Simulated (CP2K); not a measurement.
**Inner-shell spectrum of methylthioethylene**

Where do the core excitations of methylthioethylene lie (C K edge), and which settings decide that?

Main program and level: CP2K 2026.2; linear-response TDDFT with core-valence separation, all-electron GAPW.

**1. The structure**

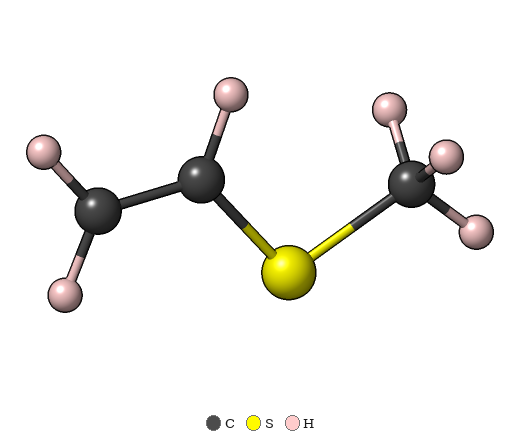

The starting structure, seen tilted (carbon dark grey, sulfur yellow, hydrogen pink).

Bond lengths: C1–C2 1.337 Å, C2–S3 1.728 Å, S3–C4 1.807 Å, C1–H5 1.086 Å, C1–H6 1.085 Å, C2–H7 1.086 Å, C4–H8 1.094 Å, C4–H9 1.093 Å, C4–H10 1.094 Å. Angles: C1–C2–S3 121.1°, C1–C2–H7 119.6°, S3–C2–H7 119.3°, C2–C1–H5 122.0°, C2–C1–H6 120.6°, H5–C1–H6 117.4°, C2–S3–C4 100.5°, S3–C4–H8 110.5°, S3–C4–H9 109.3°, S3–C4–H10 110.5°, H8–C4–H9 108.6°, H8–C4–H10 109.3°, H9–C4–H10 108.6°.

**2. Relaxing the start structure**

The start structure is a rough guess, built from the bonding pattern.

Input file run.inp:

```
&GLOBAL
  PROJECT mol
  RUN_TYPE GEO_OPT
  PRINT_LEVEL LOW
  PREFERRED_DIAG_LIBRARY SCALAPACK
&END GLOBAL
&MOTION
  &GEO_OPT
    OPTIMIZER BFGS
    MAX_ITER 60
    MAX_FORCE 6.0E-4
    MAX_DR 6.0E-3
    RMS_DR 3.0E-3
  &END GEO_OPT
&END MOTION
&FORCE_EVAL
  &DFT
    BASIS_SET_FILE_NAME BASIS_MOLOPT_UZH
    POTENTIAL_FILE_NAME POTENTIAL_UZH
    CHARGE 0
    &MGRID
      CUTOFF 320
      REL_CUTOFF 40
    &END MGRID
    &SCF
      EPS_SCF 1.0E-6
      MAX_SCF 60
    &END SCF
    &XC
      &XC_FUNCTIONAL PBE
      &END XC_FUNCTIONAL
    &END XC
  &END DFT
  &SUBSYS
    &CELL
      ABC 13 13 13
      PERIODIC XYZ
    &END CELL
    &TOPOLOGY
      &CENTER_COORDINATES
      &END CENTER_COORDINATES
    &END TOPOLOGY
    &COORD
      C     2.066300   -0.310100   -0.439000
      C     0.769100   -0.332100   -0.117600
      S    -0.192100    1.102700   -0.186100
      C    -1.792800    0.451000    0.342500
      H     2.566500    0.600900   -0.753600
      H     2.662100   -1.215500   -0.393200
      H     0.308800   -1.266200    0.192100
      H    -2.137400   -0.324900   -0.346900
      H    -2.527700    1.260400    0.350900
      H    -1.722900    0.033800    1.351000
    &END COORD
    &KIND C
      BASIS_SET TZV2P-MOLOPT-PBE-GTH-q4
      POTENTIAL GTH-PBE-q4
    &END KIND
    &KIND S
      BASIS_SET TZV2P-MOLOPT-PBE-GTH-q6
      POTENTIAL GTH-PBE-q6
    &END KIND
    &KIND H
      BASIS_SET TZV2P-MOLOPT-PBE-GTH-q1
      POTENTIAL GTH-PBE-q1
    &END KIND
  &END SUBSYS
&END FORCE_EVAL
```

Command:

```console
> OMP_NUM_THREADS=2 cp2k.psmp -i run.inp -o run.out
```

Numbers of over 12 decimals in the logs are rounded to 6 here.

The program printed:

```text
 [... set-up and first SCF ...]
    16 DIIS/Diag.  0.31E-06    1.1     0.00000034       -30.8107200769 -9.09E-13
  *** SCF run converged in    16 steps ***
  Electronic density on regular grids:        -23.9999999999        0.0000000001
  Core density on regular grids:               23.9999999979       -0.0000000021
  Total charge density on r-space grids:       -0.0000000019
  Total charge density g-space grids:          -0.0000000019
  Overlap energy of the core charge distribution:               2.81163e-06
[...]
Total charge density on r-space grids:       -0.0000000020
  Total charge density g-space grids:          -0.0000000020
  Overlap energy of the core charge distribution:               2.49794e-06
  Self energy of the core charge distribution:                -72.605904
  Core Hamiltonian energy:                                     20.813991
  Hartree energy:                                              30.558124
  Exchange-correlation energy:                                 -9.578189
  Total energy:                                               -30.811975
 ENERGY| Total FORCE_EVAL ( QS ) energy [hartree]            -30.811975
```

Wall time 2.9 min (2 threads of Arm Neoverse V2, shared host); peak memory 1.2 GiB.

The optimisation converged. Bond lengths (Å): C1–C2 1.342, C2–S3 1.752, S3–C4 1.813, C–H 1.089 to 1.097.

**3. C K edge, PBEh(45%), aug-cc-pVDZ**

One atom of each bonding pattern is excited: C1 (bonded to C and 2 H), C2 (bonded to C, S and H) and C4 (bonded to S and 3 H).

Input file run.inp:

```
&GLOBAL
  PROJECT mol
  RUN_TYPE ENERGY
  PRINT_LEVEL LOW
  PREFERRED_DIAG_LIBRARY SCALAPACK
&END GLOBAL
&FORCE_EVAL
  &DFT
    BASIS_SET_FILE_NAME EMSL_BASIS_SETS
    POTENTIAL_FILE_NAME POTENTIAL
    AUTO_BASIS RI_XAS MEDIUM
    CHARGE 0
    &MGRID
      CUTOFF 300
      REL_CUTOFF 50
      NGRIDS 5
    &END MGRID
    &QS
      METHOD GAPW
    &END QS
    &POISSON
      PERIODIC NONE
      PSOLVER WAVELET
    &END POISSON
    &SCF
      SCF_GUESS ATOMIC
      EPS_SCF 1.0E-07
      MAX_SCF 60
    &END SCF
    &XC
      &XC_FUNCTIONAL
        &HYB_GGA_XC_PBEH
          _BETA 0.45
        &END HYB_GGA_XC_PBEH
      &END XC_FUNCTIONAL
      &HF
        FRACTION 0.45
        &MEMORY
          MAX_MEMORY 4800
        &END MEMORY
      &END HF
    &END XC
    &XAS_TDP
      &DONOR_STATES
        DEFINE_EXCITED BY_INDEX
        ATOM_LIST 1 2 4
        STATE_TYPES 1s 1s 1s
        N_SEARCH 8
        LOCALIZE
      &END DONOR_STATES
      TAMM_DANCOFF T
      N_EXCITED 30
      GRID C 150 200
      &KERNEL
        RI_REGION 3
        &XC_FUNCTIONAL
          &HYB_GGA_XC_PBEH
            _BETA 0.45
          &END HYB_GGA_XC_PBEH
        &END XC_FUNCTIONAL
        &EXACT_EXCHANGE
          FRACTION 0.45
        &END EXACT_EXCHANGE
      &END KERNEL
    &END XAS_TDP
    &LOCALIZE
    &END LOCALIZE
  &END DFT
  &SUBSYS
    &CELL
      ABC 14 14 14
      PERIODIC NONE
    &END CELL
    &TOPOLOGY
      &CENTER_COORDINATES
      &END CENTER_COORDINATES
    &END TOPOLOGY
    &COORD
      C     2.096385   -0.314486   -0.444695
      C     0.790326   -0.292249   -0.135642
      S    -0.228166    1.131901   -0.186944
      C    -1.808511    0.427668    0.353966
      H     2.639484    0.575999   -0.761221
      H     2.653499   -1.248240   -0.385980
      H     0.278572   -1.205486    0.177679
      H    -2.156192   -0.345641   -0.342621
      H    -2.531279    1.251990    0.356176
      H    -1.734117    0.018545    1.369282
    &END COORD
    &KIND C
      BASIS_SET aug-cc-pVDZ
      POTENTIAL ALL
    &END KIND
    &KIND S
      BASIS_SET aug-cc-pVDZ
      POTENTIAL ALL
    &END KIND
    &KIND H
      BASIS_SET aug-cc-pVDZ
      POTENTIAL ALL
    &END KIND
  &END SUBSYS
&END FORCE_EVAL
```

The program printed:

```text
[banner, memory and clock lines left out]
 [... set-up lines ...]
 [... banner ...]
 TOTAL NUMBERS AND MAXIMUM NUMBERS
  Total number of            - Atomic kinds:                                   3
                             - Atoms:                                         10
                             - Shell sets:                                    62
                             - Shells:                                        68
                             - Primitive Cartesian functions:                117
                             - Cartesian basis functions:                    158
                             - Spherical basis functions:                    150
  Maximum angular momentum of the orbital basis functions:                     2
 SCF PARAMETERS         Density guess:                                    ATOMIC
                        max_scf:                                              60
                        max_scf_history:                                       0
                        max_diis:                                              4
                        eps_scf:                                        1.00E-07
                        eps_scf_history:                                0.00E+00
                        eps_diis:                                       1.00E-01
                        eps_eigval:                                     1.00E-05
                        level_shift [a.u.]:                             0.000000
                        Mixing method:                           DIRECT_P_MIXING
                        No outer SCF
 Extrapolation method: initial_guess
 Number of electrons:                                                         40
 Number of occupied orbitals:                                                 20
 Number of molecular orbitals:                                                20
 Number of orbital functions:                                                150
 Number of independent orbital functions:                                    150
 SCF WAVEFUNCTION OPTIMIZATION
  Step     Update method      Time    Convergence         Total energy    Change
     1 P_Mix/Diag. 0.40E+00    9.0     0.66189828      -516.6770014700 -5.17E+02
     2 P_Mix/Diag. 0.40E+00    2.6     0.35077132      -516.2138551350  4.63E-01
     3 P_Mix/Diag. 0.40E+00    2.7     0.18753916      -516.0217591866  1.92E-01
     4 P_Mix/Diag. 0.40E+00    2.7     0.11079377      -515.9393109778  8.24E-02
     5 P_Mix/Diag. 0.40E+00    2.7     0.06674192      -515.9020481733  3.73E-02
     6 DIIS/Diag.  0.39E-02    2.7     0.03905654      -515.8842256792  1.78E-02
     7 DIIS/Diag.  0.90E-03    2.7     0.00206392      -515.8642797828  1.99E-02
     8 DIIS/Diag.  0.18E-02    2.7     0.00415380      -515.8642745153  5.27E-06
     9 DIIS/Diag.  0.32E-03    2.7     0.00047910      -515.8642822268 -7.71E-06
    10 DIIS/Diag.  0.49E-04    2.7     0.00007687      -515.8642824130 -1.86E-07
    11 DIIS/Diag.  0.25E-04    2.8     0.00002074      -515.8642824194 -6.35E-09
    12 DIIS/Diag.  0.14E-04    2.7     0.00001352      -515.8642824197 -3.21E-10
    13 DIIS/Diag.  0.23E-05    2.7     0.00000184      -515.8642824198 -1.32E-10
    14 DIIS/Diag.  0.13E-05    2.7     0.00000186      -515.8642824198 -7.84E-12
    15 DIIS/Diag.  0.71E-06    2.7     0.00000033      -515.8642824198 -7.96E-13
    16 DIIS/Diag.  0.15E-06    2.7     0.00000023      -515.8642824198 -6.82E-13
    17 DIIS/Diag.  0.10E-06    2.7     0.00000006      -515.8642824198  3.41E-13
  *** SCF run converged in    17 steps ***
  Electronic density on regular grids:        -27.4477441981       12.5522558019
  Core density on regular grids:               40.0000000000       -0.0000000000
  Hard and soft densities (Lebedev):         -151.9101188501     -139.3578630239
  Total Rho_soft + Rho1_hard - Rho1_soft      -40.0000000243
  Total charge density (r-space):              -0.0000000243
  Total Rho_soft + Rho0_soft (g-space):         0.0000001015
  Overlap energy of the core charge distribution:               8.70659e-06
  Self energy of the core charge distribution:               -267.744576
  Core Hamiltonian energy:                                   -247.490113
  Hartree energy:                                              84.693882
  Exchange-correlation energy:                                 -7.453631
  Hartree-Fock Exchange energy:                               -19.197945
  GAPW| Exc from hard and soft atomic rho1:                   -17.274270
  GAPW| local Eh = 1 center integrals:                        -41.397639
  Total energy:                                              -515.864282
  !===========================================================================!
  !                              XAS TDP                                      !
  !    Starting TDDFPT driven X-rays absorption spectroscopy calculations     !
  !===========================================================================!
  # Create and initialize the XAS_TDP environment
 LOCALIZE| The spread relative to a set of orbitals is computed
 LOCALIZE| Orbitals to be localized: Those with index between          1 and        8
 LOCALIZE| Spread defined by the Berry phase operator
 LOCALIZE| Optimal unitary transformation generated by Jacobi algorithm
  XAS_TDP| Reference calculation: Restricted Closed-Shell Kohn-Sham
  XAS_TDP| Tamm-Dancoff Approximation (TDA): On
  XAS_TDP| Transition Dipole Representation: VELOCITY
  XAS_TDP| EPS_PGF_XAS: 1.0E-05 (= EPS_PGF_ORB)
  XAS_TDP| EPS_FILTER: 1.0E-10
  XAS_TDP| Radial Grid(s) Info: Kind,  na,  nr
                                   C, 150, 200
  XAS_TDP| RI Region's Radius:  3.00 Ang
  XAS_TDP| XC Kernel Functional(s) used for the kernel:
 [... set-up lines ...]
  XAS_TDP| Exact Exchange Kernel: Yes
  EXACT_EXCHANGE| Scale: 0.450
  EXACT_EXCHANGE| Potential : Coulomb
  EXACT_EXCHANGE| EPS_SCREENING: 1.0E-08
  XAS_TDP| Overlap matrix occupation:  1.00
  # Localizing core orbitals for better identification
    Spread Functional     sum_in -w_i ln(|z_in|^2)    sum_in w_i(1-|z_in|^2)
                          sum_in w_i(1-|z_in|^2)/n
    Initial Spread (Berry) :                 1.3133066540        1.3102802169
                                             0.1637850271
    Localization by iterative Jacobi rotation
    Localization  for spin   1 converged in   2869 iterations
    Spread Functional     sum_in -w_i ln(|z_in|^2)    sum_in w_i(1-|z_in|^2)
                          sum_in w_i(1-|z_in|^2)/n
    Total Spread (Berry) :                   1.1021327154        1.1003668195
                                             0.1375458524
  # Diagonalize localized MOs wrt the KS matrix in the subspace of each excited
    atom for better donor state identification.
  # Assign the relevant subset of the    8  lowest energy MOs to excited atoms
                    Associated    Associated        Distance to   MO spread (Ang^2)
  Spin  MO index    atom index     atom kind    MO center (Ang)   -w_i ln(|z_ij|^2)
     1         2             2             C          1.972E-05           2.756E-02
     1         3             4             C          1.104E-05           2.756E-02
     1         4             1             C          6.717E-06           2.757E-02
  # Integrating the xc kernel on the atomic grids ...
      Excited atom, natoms in RI_REGION:
                 1                    6
                 2                    9
                 4                    7
  # Computing the RI 3-center Coulomb integrals ...
  # Computing the RI 3-center Exchange integrals for batch    1(/   2) of 2 atoms of kind: C
  # Start of calculations for donor state of type 1s for atom   2 of kind C
    The following localized MO(s) have been associated with the donor state(s)
    based on the overlap with the components of a minimal STO basis:
                                             Spin   MO index     overlap(sum)
                                                1          2          0.98788
    The next best overlap for spin 1 is 0.00000 for MO with index    1
    Mulliken population analysis retricted to the associated MO(s) yields:
                                                  Spin  MO index     charge
                                                     1         2      0.987
    Calculations done:
    First singlet XAS excitation energy (eV):                281.822003
  # Start of calculations for donor state of type 1s for atom   4 of kind C
    The following localized MO(s) have been associated with the donor state(s)
    based on the overlap with the components of a minimal STO basis:
                                             Spin   MO index     overlap(sum)
                                                1          3          0.99210
    The next best overlap for spin 1 is 0.00000 for MO with index    1
    Mulliken population analysis retricted to the associated MO(s) yields:
                                                  Spin  MO index     charge
                                                     1         3      0.992
    Calculations done:
    First singlet XAS excitation energy (eV):                283.831210
  # Computing the RI 3-center Exchange integrals for batch    2(/   2) of 1 atoms of kind: C
  # Start of calculations for donor state of type 1s for atom   1 of kind C
    The following localized MO(s) have been associated with the donor state(s)
    based on the overlap with the components of a minimal STO basis:
                                             Spin   MO index     overlap(sum)
                                                1          4          0.98694
    The next best overlap for spin 1 is 0.00000 for MO with index    1
    Mulliken population analysis retricted to the associated MO(s) yields:
                                                  Spin  MO index     charge
                                                     1         4      0.986
    Calculations done:
    First singlet XAS excitation energy (eV):                281.037265
  !===========================================================================!
  !     End of TDDFPT driven X-rays absorption spectroscopy calculations      !
  !===========================================================================!
 ENERGY| Total FORCE_EVAL ( QS ) energy [hartree]           -515.864282
```

It took 66 s on 2 threads; peak memory 1.9 GiB.

150 basis functions. The leading line of an atom is its first one with 35 % of the strongest within 2.5 eV of its lowest line over the strength cut. The first lines with a strength over 0.0015, states within 0.01 eV together:

| atom | energy (eV) | states | strength, one atom |
| --- | --- | --- | --- |
| C1 (bonded to C and 2 H) | 281.04 | 1 | 0.0473 |
|  | 283.94 | 1 | 0.0052 |
|  | 284.36 | 1 | 0.0146 |
|  | 284.89 | 1 | 0.0022 |
|  | 285.06 | 1 | 0.0024 |
|  | 285.39 | 1 | 0.0036 |
|  | 285.55 | 1 | 0.0016 |
| C2 (bonded to C, S and H) | 281.82 | 1 | 0.0542 |
|  | 284.69 | 1 | 0.0368 |
|  | 284.85 | 1 | 0.0082 |
|  | 285.63 | 1 | 0.0058 |
|  | 286.31 | 1 | 0.0015 |
|  | 287.08 | 1 | 0.0024 |
|  | 287.50 | 1 | 0.0018 |
| C4 (bonded to S and 3 H) | 283.83 | 1 | 0.0394 |
|  | 284.57 | 1 | 0.0079 |
|  | 285.03 | 1 | 0.0142 |
|  | 285.26 | 1 | 0.0230 |
|  | 285.72 | 1 | 0.0085 |
|  | 286.14 | 1 | 0.0018 |
|  | 286.38 | 1 | 0.0062 |

On this uncorrected scale the thresholds (GW2X ionisation energy less its shift, from the run below) lie at C1 285.8, C2 286.9 and C4 286.8 eV; lines above them are discretised continuum.

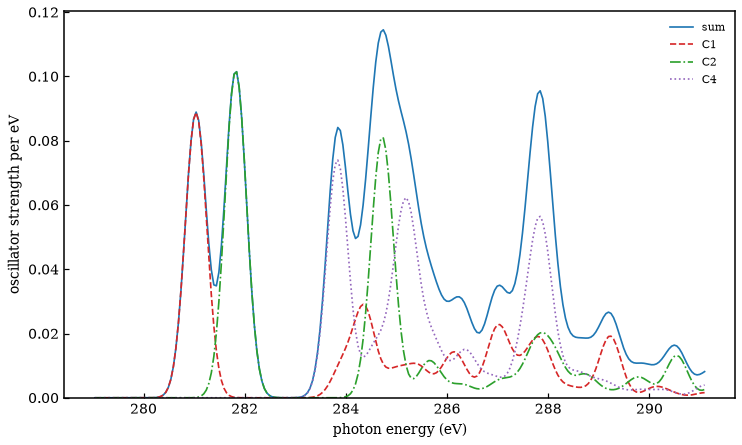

The C K spectrum of all atoms, Gaussian full width 0.5 eV.

(Part 1 of 2 ends here.)

[Banner, clock and machine lines of the logs are left out without a mark of their own.]

[Logs are printed without paths, hosts, clocks, repeated set-up lines and the standing remarks that a program may print on its own settings, such as how far it seeks lower states.]

[Hosts, paths, dates, database ids (printed as entryN), source tags and the programs' standing remarks are cut or masked in the printed files.]
